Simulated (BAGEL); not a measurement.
**SiH3SO (SMILES O[SiH2][S]): UHF/def2-SVPD (density fitting with qzvpp-jkfit)**

Aim: the vertical electron affinity of SiH3SO at UHF/def2-SVPD (density fitting with qzvpp-jkfit), from 2 runs. 

The results are computed with BAGEL 1.2.2.

### Step 1. The system as given

The species is SiH3SO (6 atoms), meant as a doublet with charge 0. SMILES: `O[SiH2][S]`. Geometry: relaxed at PBE0-D4/def2-TZVP. This is one conformer, not always the lowest.

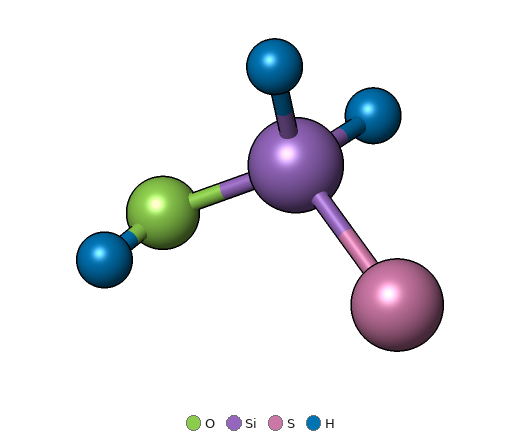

Viewed from a chosen angle; oxygen green, silicon purple, sulfur pink, hydrogen blue.

### Step 2. A single-point energy at UHF/def2-SVPD (density fitting with qzvpp-jkfit)

File job.json:

```json
{ "bagel" : [

{
  "title" : "molecule",
  "basis" : "def2-svpd.json",
  "df_basis" : "qzvpp-jkfit",
  "angstrom" : "true",
  "geometry" : [
    { "atom" : "O", "xyz" : [   -0.506200,   -1.252800,    0.071600 ] },
    { "atom" : "Si", "xyz" : [    0.267300,    0.188600,    0.177600 ] },
    { "atom" : "S", "xyz" : [   -0.863300,    1.879100,   -0.400100 ] },
    { "atom" : "H", "xyz" : [   -0.970300,   -1.452500,   -0.743200 ] },
    { "atom" : "H", "xyz" : [    1.434000,    0.278400,   -0.746100 ] },
    { "atom" : "H", "xyz" : [    0.680600,    0.295200,    1.593900 ] }
  ]
},
{ "title" : "uhf", "charge" : 0, "nopen" : 1 },
{ "title" : "print", "file" : "orbitals.molden", "orbitals" : "true" }

]}
```

The basis set def2-SVPD is read from a file made from the Basis Set Exchange's data (not shown).

Command:

```sh
$ BAGEL_NUM_THREADS=1 BAGEL job.json > job.out
```

What it wrote:

```text
* using 1 threads per process

  ===============================================================
  ===============================================================

  *** Geometry ***

  { "atom" : "O", "xyz" : [     -0.956579,     -2.367449,      0.135304 ] },
  { "atom" : "Si", "xyz" : [      0.505124,      0.356402,      0.335615 ] },
  { "atom" : "S", "xyz" : [     -1.631401,      3.550984,     -0.756079 ] },
  { "atom" : "H", "xyz" : [     -1.833601,     -2.744827,     -1.404444 ] },
  { "atom" : "H", "xyz" : [      2.709867,      0.526100,     -1.409925 ] },
  { "atom" : "H", "xyz" : [      1.286148,      0.557847,      3.012034 ] },

  Number of auxiliary basis functions:      387

  Since a DF basis is specified, we compute 2- and 3-index integrals:
    o Being stored without compression. Storage requirement is 0.030 GB

  Number of basis functions:       98
  Number of electrons      :       41

    * METHOD: MOLECULE                             0.15

  *** Open-shell HF ***

  === Nuclear Repulsion ===
   143.4161038558

      * DIIS with orbital gradients will be used.

  === UHF iteration (def2-svpd.json) ===
      0       -762.59841220          0.04067492           0.10
      1       -762.75595475          0.03089457           0.10
      2       -762.81616905          0.01924445           0.10
      3       -762.85616584          0.00190013           0.10
      4       -762.85784982          0.00063217           0.10
      5       -762.85815381          0.00022471           0.10
      6       -762.85823654          0.00012140           0.10
      7       -762.85827333          0.00009689           0.10
      8       -762.85830529          0.00007840           0.10
      9       -762.85833280          0.00006691           0.10
[... 26 lines of this table left out ...]
     36       -762.85851367          0.00000002           0.10
     37       -762.85851367          0.00000001           0.10
     38       -762.85851367          0.00000001           0.10
     39       -762.85851367          0.00000001           0.10
    * SCF iteration converged.

    * S^2 (UHF) is 0.7603

    * Permanent dipole moment:
           (   -0.048408,     0.210133,     0.361501) a.u.

    * METHOD: UHF                                  4.19

    * METHOD: PRINT                                0.02

  ===============================================================
```

It took 4.5 s on 1 thread of Arm Neoverse V1, shared host; peak memory 0.11 GiB.

### Step 3. The singlet anion

File hf.json:

```json
{ "bagel": [

{
  "title": "molecule",
  "basis": "def2-svpd.json",
  "df_basis": "qzvpp-jkfit",
  "angstrom": true,
  "geometry": [
    { "atom": "O", "xyz": [   -0.506200,   -1.252800,    0.071600 ] },
    { "atom": "Si", "xyz": [    0.267300,    0.188600,    0.177600 ] },
    { "atom": "S", "xyz": [   -0.863300,    1.879100,   -0.400100 ] },
    { "atom": "H", "xyz": [   -0.970300,   -1.452500,   -0.743200 ] },
    { "atom": "H", "xyz": [    1.434000,    0.278400,   -0.746100 ] },
    { "atom": "H", "xyz": [    0.680600,    0.295200,    1.593900 ] }
  ]
},
{
  "title": "hf",
  "charge": -1
},
{
  "title": "print",
  "file": "orbitals.molden",
  "orbitals": true
}

]}
```

The basis set def2-SVPD is read from a file made from the Basis Set Exchange's data (not shown).

Command:

```sh
$ BAGEL_NUM_THREADS=1 BAGEL hf.json > hf.out
```

What it wrote:

```text
* using 1 threads per process

  ===============================================================
  ===============================================================

  *** Geometry ***

  { "atom" : "O", "xyz" : [     -0.956579,     -2.367449,      0.135304 ] },
  { "atom" : "Si", "xyz" : [      0.505124,      0.356402,      0.335615 ] },
  { "atom" : "S", "xyz" : [     -1.631401,      3.550984,     -0.756079 ] },
  { "atom" : "H", "xyz" : [     -1.833601,     -2.744827,     -1.404444 ] },
  { "atom" : "H", "xyz" : [      2.709867,      0.526100,     -1.409925 ] },
  { "atom" : "H", "xyz" : [      1.286148,      0.557847,      3.012034 ] },

  Number of auxiliary basis functions:      387

  Since a DF basis is specified, we compute 2- and 3-index integrals:
    o Being stored without compression. Storage requirement is 0.030 GB

  Number of basis functions:       98
  Number of electrons      :       41

    * METHOD: MOLECULE                             0.15

  *** RHF ***

  === Nuclear Repulsion ===
   143.4161038558

      * DIIS with orbital gradients will be used.

  === RHF iteration (def2-svpd.json) ===
      0       -762.67057135          0.02064250           0.05
      1       -762.82755260          0.01490675           0.05
      2       -762.91588545          0.00144609           0.05
      3       -762.91724243          0.00052020           0.05
      4       -762.91748978          0.00011691           0.05
      5       -762.91750292          0.00003449           0.05
      6       -762.91750434          0.00001456           0.05
      7       -762.91750463          0.00000373           0.05
      8       -762.91750466          0.00000157           0.05
      9       -762.91750466          0.00000056           0.05
     10       -762.91750466          0.00000017           0.05
     11       -762.91750466          0.00000008           0.05
     12       -762.91750466          0.00000002           0.05
     13       -762.91750466          0.00000001           0.05
    * SCF iteration converged.

    * Permanent dipole moment:
           (   -0.495956,     1.810037,     0.036955) a.u.

    * METHOD: HF                                   0.87

    * METHOD: PRINT                                0.02

  ===============================================================
```

Wall time 1.2 s (1 thread of Arm Neoverse V1, shared host); peak memory 0.11 GiB.

### Step 4. Results

Level: UHF/def2-SVPD (density fitting with qzvpp-jkfit).

```
                                                            quantity          value
                                        doublet SiH3SO: total energy  -762.85851 Eh
                                       doublet SiH3SO: dipole moment         1.07 D
                                                doublet SiH3SO: ⟨S²⟩          0.760
                                         singlet anion: total energy  -762.91750 Eh
                                          singlet anion: HOMO energy       -3.17 eV
                                          singlet anion: LUMO energy        5.83 eV
singlet anion: HOMO–LUMO gap (to an unbound level, set by the basis)        9.00 eV
                   vertical electron affinity (to the singlet anion)       1.605 eV
```

**Reading.** At fixed nuclei the extra electron is bound by 1.61 eV (37 kcal/mol).
